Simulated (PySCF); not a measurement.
## C$_{5}$H$_{9}$BrSi: spin–spin coupling calculation

The run: spin–spin coupling calculation of C$_{5}$H$_{9}$BrSi, SMILES C[Si]1(Br)CC=CC1. Method and program: PBE/def2-SVPD indirect spin-spin coupling, non-relativistic, gas phase (PySCF 2.14.0).

The geometry comes from this level: GFN2-xTB. It belongs to a series of runs on one base structure; here: PBE/def2-SVPD; damp 0.1. Figures and captions count atoms from 1; the log counts them from 0 in places.

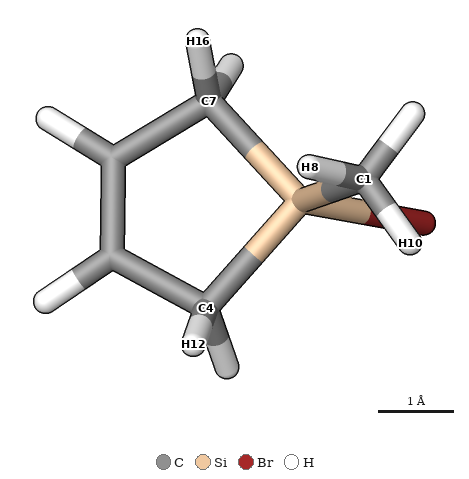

The input geometry (stick view, seen at a tilt; atoms are numbered from 1 in the order of the input).

Results in brief:

| quantity | value |
| --- | --- |
| outcome | converged |
| total energy | −3058.316635 hartree |
| HOMO | −6.13 eV |
| LUMO | −0.57 eV |
| dipole moment | 2.15 D |
| hardware | 1 CPU thread, shared host |
| wall time | 3.5 min |
| peak memory | 0.81 GiB |

Remarks:

Settings chosen away from the usual ones: PBE/def2-SVPD; damp 0.1. Spin–orbit coupling is left out, which matters for the heavy atoms.

Input:
```
{"job": {"kind": "j", "xc": "PBE", "basis": "def2-SVPD", "scf": {"damp": 0.1}}, "charge": 0, "multiplicity": 1}
C      2.280830    -0.313481     0.646438
Si     0.637663    -0.245398    -0.292602
Br     1.063927    -0.863567    -2.413177
C     -0.807090    -1.260698     0.421560
C     -1.876907    -0.230819     0.636736
C     -1.642213     1.029035     0.312624
C     -0.310360     1.406194    -0.266008
H      2.160181    -0.016651     1.683354
H      3.012318     0.346948     0.190359
H      2.692976    -1.318108     0.629295
H     -1.171157    -2.041676    -0.249061
H     -0.566715    -1.753245     1.365534
H     -2.819129    -0.556069     1.052528
H     -2.379441     1.807325     0.443662
H     -0.446629     1.847307    -1.255167
H      0.164147     2.171848     0.349998
```

The first line tells a small driver script what to run in PySCF; the rest is the geometry in Å.

Launched with:
```bash
OMP_NUM_THREADS=1 python <driver script> task.json out
```

Output:
```
damping 0.10 in the first 6 cycles
final grid: 129392 points
cycle   1  E = -3058.1890580289  dE = -5.180e-01  |g| = 6.863e-01  |ddm| = 7.569e+00
cycle   2  E = -3058.1099889654  dE =  7.907e-02  |g| = 8.577e-01  |ddm| = 2.415e+00
cycle   3  E = -3057.9627377738  dE =  1.473e-01  |g| = 1.148e+00  |ddm| = 3.883e+00
cycle   4  E = -3057.5469961046  dE =  4.157e-01  |g| = 1.624e+00  |ddm| = 5.317e+00
cycle   5  E = -3054.2844146668  dE =  3.263e+00  |g| = 3.143e+00  |ddm| = 9.129e+00
cycle   6  E = -2980.6730396663  dE =  7.361e+01  |g| = 1.082e+01  |ddm| = 4.618e+01
cycle   7  E = -2521.9286165779  dE =  4.587e+02  |g| = 2.413e+01  |ddm| = 1.161e+03
cycle   8  E = -3001.1397605170  dE = -4.792e+02  |g| = 1.073e+01  |ddm| = 1.122e+03
cycle   9  E = -3012.1276634988  dE = -1.099e+01  |g| = 1.075e+01  |ddm| = 6.081e+01
cycle  10  E = -3037.8054286282  dE = -2.568e+01  |g| = 4.551e+00  |ddm| = 3.678e+01
cycle  11  E = -2987.1211414581  dE =  5.068e+01  |g| = 1.285e+01  |ddm| = 4.378e+01
cycle  12  E = -2994.7328045550  dE = -7.612e+00  |g| = 1.215e+01  |ddm| = 1.225e+01
cycle  13  E = -2995.2994557487  dE = -5.667e-01  |g| = 1.213e+01  |ddm| = 2.576e+00
cycle  14  E = -2995.4730020546  dE = -1.735e-01  |g| = 1.210e+01  |ddm| = 3.493e+00
cycle  15  E = -2972.5087955914  dE =  2.296e+01  |g| = 1.190e+01  |ddm| = 6.598e+01
cycle  16  E = -2979.3819391184  dE = -6.873e+00  |g| = 1.207e+01  |ddm| = 5.864e+01
cycle  17  E = -2988.5369950560  dE = -9.155e+00  |g| = 1.267e+01  |ddm| = 2.052e+01
cycle  18  E = -2984.3061967782  dE =  4.231e+00  |g| = 1.312e+01  |ddm| = 1.276e+01
cycle  19  E = -2931.4720981532  dE =  5.283e+01  |g| = 1.611e+01  |ddm| = 2.380e+02
cycle  20  E = -3030.8190657769  dE = -9.935e+01  |g| = 6.287e+00  |ddm| = 2.318e+02
cycle  21  E = -3025.6454383716  dE =  5.174e+00  |g| = 8.129e+00  |ddm| = 6.512e+01
cycle  22  E = -3041.4510679456  dE = -1.581e+01  |g| = 6.092e+00  |ddm| = 3.169e+01
cycle  23  E = -3055.3577421916  dE = -1.391e+01  |g| = 2.417e+00  |ddm| = 1.834e+01
cycle  24  E = -3056.8442298864  dE = -1.486e+00  |g| = 2.001e+00  |ddm| = 1.480e+01
cycle  25  E = -3058.2535868612  dE = -1.409e+00  |g| = 4.160e-01  |ddm| = 1.330e+01
cycle  26  E = -3058.2662308912  dE = -1.264e-02  |g| = 4.049e-01  |ddm| = 1.982e+00
cycle  27  E = -3058.3116529885  dE = -4.542e-02  |g| = 1.319e-01  |ddm| = 1.038e+00
cycle  28  E = -3058.3145140127  dE = -2.861e-03  |g| = 8.609e-02  |ddm| = 3.313e-01
cycle  29  E = -3058.3164466802  dE = -1.933e-03  |g| = 2.407e-02  |ddm| = 1.759e-01
cycle  30  E = -3058.3166213558  dE = -1.747e-04  |g| = 6.818e-03  |ddm| = 5.622e-02
cycle  31  E = -3058.3166332822  dE = -1.193e-05  |g| = 2.208e-03  |ddm| = 1.817e-02
cycle  32  E = -3058.3166346342  dE = -1.352e-06  |g| = 4.946e-04  |ddm| = 5.572e-03
cycle  33  E = -3058.3166346917  dE = -5.751e-08  |g| = 1.888e-04  |ddm| = 1.386e-03
cycle  34  E = -3058.3166347002  dE = -8.467e-09  |g| = 6.430e-05  |ddm| = 4.419e-04
cycle  35  E = -3058.3166347014  dE = -1.181e-09  |g| = 1.681e-05  |ddm| = 1.763e-04
cycle  36  E = -3058.3166347014  dE = -4.002e-11  |g| = 1.141e-05  |ddm| = 5.358e-05
converged SCF energy = -3058.3166347014

Indirect spin-spin couplings (Hz)
  i      j    bonds     total        FC       PSO       DSO        SD
  0 C    1 Si   1    -57.890   -59.052     2.214    -0.139    -0.912
  0 C    3 C    2      7.982     8.115    -0.131    -0.002         -
  0 C    4 C    3      2.298     2.331     0.007    -0.040         -
  0 C    5 C    3      2.273     2.306     0.007    -0.040         -
  0 C    6 C    2      7.920     8.052    -0.130    -0.002         -
  0 C    7 H    1    150.743   148.534     1.460     0.749         -
  0 C    8 H    1    154.260   152.094     1.390     0.776         -
  0 C    9 H    1    154.320   152.155     1.390     0.775         -
  0 C   10 H    3      1.282     1.431     0.084    -0.232         -
  0 C   11 H    3      1.382     1.327    -0.072     0.127         -
  0 C   12 H    4      0.779     0.880     0.150    -0.252         -
  0 C   13 H    4      0.770     0.872     0.150    -0.252         -
  0 C   14 H    3      1.298     1.448     0.084    -0.234         -
  0 C   15 H    3      1.348     1.295    -0.071     0.125         -
  1 Si   3 C    1    -56.521   -57.172     1.666    -0.161    -0.855
  1 Si   4 C    2     -5.938    -6.070     0.151    -0.048     0.030
  1 Si   5 C    2     -5.934    -6.066     0.151    -0.048     0.030
  1 Si   6 C    1    -56.576   -57.223     1.666    -0.161    -0.859
  1 Si   7 H    2      1.323     1.314     0.225    -0.050    -0.166
  1 Si   8 H    2      6.634     6.494     0.364    -0.076    -0.148
  1 Si   9 H    2      6.572     6.430     0.365    -0.076    -0.147
  1 Si  10 H    2      6.098     6.266     0.123    -0.079    -0.212
  1 Si  11 H    2      2.608     2.653     0.169    -0.060    -0.155
  1 Si  12 H    3    -12.102   -12.149    -0.212     0.228     0.031
  1 Si  13 H    3    -12.106   -12.153    -0.213     0.228     0.031
  1 Si  14 H    2      6.188     6.350     0.128    -0.082    -0.209
  1 Si  15 H    2      2.585     2.635     0.167    -0.058    -0.158
  3 C    4 C    1     76.316    77.117    -1.058     0.257         -
  3 C    5 C    2      3.998     4.296    -0.306     0.008         -
  3 C    6 C    2     16.419    16.654    -0.268     0.033         -
  3 C    7 H    3     -0.213    -0.208    -0.051     0.045         -
  3 C    8 H    3      5.286     5.486     0.128    -0.329         -
  3 C    9 H    3     -0.018    -0.004    -0.047     0.033         -
  3 C   10 H    1    159.501   157.334     1.116     1.051         -
  3 C   11 H    1    153.428   151.173     1.239     1.016         -
  3 C   12 H    2      4.025     4.123     0.090    -0.188         -
  3 C   13 H    3     10.669    10.850     0.255    -0.436         -
  3 C   14 H    3     -0.529    -0.382     0.078    -0.225         -
  3 C   15 H    3     -0.053     0.103     0.090    -0.246         -
  4 C    5 C    1    177.120   185.335    -8.435     0.220         -
  4 C    6 C    2      3.984     4.282    -0.306     0.009         -
  4 C    8 H    4     -0.185    -0.038     0.126    -0.273         -
  4 C    9 H    4     -0.336    -0.235     0.103    -0.204         -
  4 C   10 H    2    -10.746   -10.803     0.033     0.024         -
  4 C   11 H    2     -9.950    -9.973     0.025    -0.003         -
  4 C   12 H    1    194.742   193.661     0.135     0.946         -
  4 C   13 H    2      1.208     2.811    -1.180    -0.422         -
  4 C   14 H    3      9.698     9.858     0.128    -0.288         -
  4 C   15 H    3      9.139     9.314     0.140    -0.314         -
  5 C    6 C    1     76.377    77.178    -1.059     0.258         -
  5 C    8 H    4     -0.337    -0.235     0.104    -0.206         -
  5 C    9 H    4     -0.188    -0.042     0.125    -0.271         -
  5 C   10 H    3      9.718     9.878     0.130    -0.290         -
  5 C   11 H    3      9.110     9.284     0.138    -0.313         -
  5 C   12 H    2      1.220     2.822    -1.179    -0.423         -
  5 C   13 H    1    194.833   193.753     0.135     0.946         -
  5 C   14 H    2    -10.793   -10.853     0.034     0.026         -
  5 C   15 H    2     -9.884    -9.905     0.026    -0.005         -
  6 C    7 H    3     -0.181    -0.176    -0.052     0.047         -
  6 C    8 H    3     -0.057    -0.041    -0.045     0.029         -
  6 C    9 H    3      5.267     5.468     0.128    -0.329         -
  6 C   10 H    3     -0.493    -0.345     0.079    -0.227         -
  6 C   11 H    3     -0.092     0.063     0.089    -0.244         -
  6 C   12 H    3     10.679    10.859     0.255    -0.436         -
  6 C   13 H    2      4.038     4.136     0.091    -0.188         -
  6 C   14 H    1    159.260   157.089     1.117     1.054         -
  6 C   15 H    1    153.730   151.478     1.236     1.016         -
  7 H    8 H    2    -12.052   -12.183     2.343    -2.212         -
  7 H    9 H    2    -12.037   -12.166     2.344    -2.215         -
  7 H   10 H    4     -0.192     0.180     0.673    -1.046         -
  7 H   11 H    4      0.456     0.091    -0.495     0.861         -
  7 H   12 H    5     -0.238    -0.047     0.435    -0.627         -
  7 H   13 H    5     -0.235    -0.044     0.434    -0.625         -
  7 H   14 H    4     -0.183     0.188     0.670    -1.042         -
  7 H   15 H    4      0.454     0.086    -0.499     0.867         -
  8 H    9 H    2    -12.456   -12.706     2.303    -2.053         -
  8 H   10 H    4     -0.382     0.285     0.773    -1.440         -
  8 H   11 H    4     -0.248     0.118     0.701    -1.066         -
  8 H   13 H    5     -0.281     0.033     0.616    -0.930         -
  8 H   14 H    4     -0.187    -0.090     0.208    -0.306         -
  8 H   15 H    4      0.284    -0.027    -0.306     0.617         -
  9 H   10 H    4     -0.184    -0.094     0.203    -0.293         -
  9 H   11 H    4      0.287    -0.033    -0.320     0.640         -
  9 H   12 H    5     -0.274     0.036     0.613    -0.924         -
  9 H   14 H    4     -0.400     0.272     0.775    -1.446         -
  9 H   15 H    4     -0.268     0.100     0.700    -1.067         -
 10 H   11 H    2    -16.042   -16.377     1.902    -1.568         -
 10 H   12 H    3      3.008     2.851     0.530    -0.373         -
 10 H   13 H    4     -2.578    -2.199     1.172    -1.551         -
 10 H   14 H    4      0.651     0.923     0.597    -0.869         -
 10 H   15 H    4      1.481     2.083     1.120    -1.722         -
 11 H   12 H    3      2.879     2.786     0.530    -0.437         -
 11 H   13 H    4     -2.662    -2.241     1.183    -1.603         -
 11 H   14 H    4      1.486     2.088     1.120    -1.721         -
 11 H   15 H    4      0.467     0.781     0.629    -0.942         -
 12 H   13 H    3      6.306     6.606     0.266    -0.566         -
 12 H   14 H    4     -2.597    -2.219     1.171    -1.549         -
 12 H   15 H    4     -2.640    -2.219     1.184    -1.606         -
 13 H   14 H    3      2.994     2.837     0.533    -0.377         -
 13 H   15 H    3      2.896     2.803     0.532    -0.439         -
 14 H   15 H    2    -16.026   -16.363     1.904    -1.567         -
```

Hardware: one thread of Arm Neoverse N1. The machine was shared with other jobs.
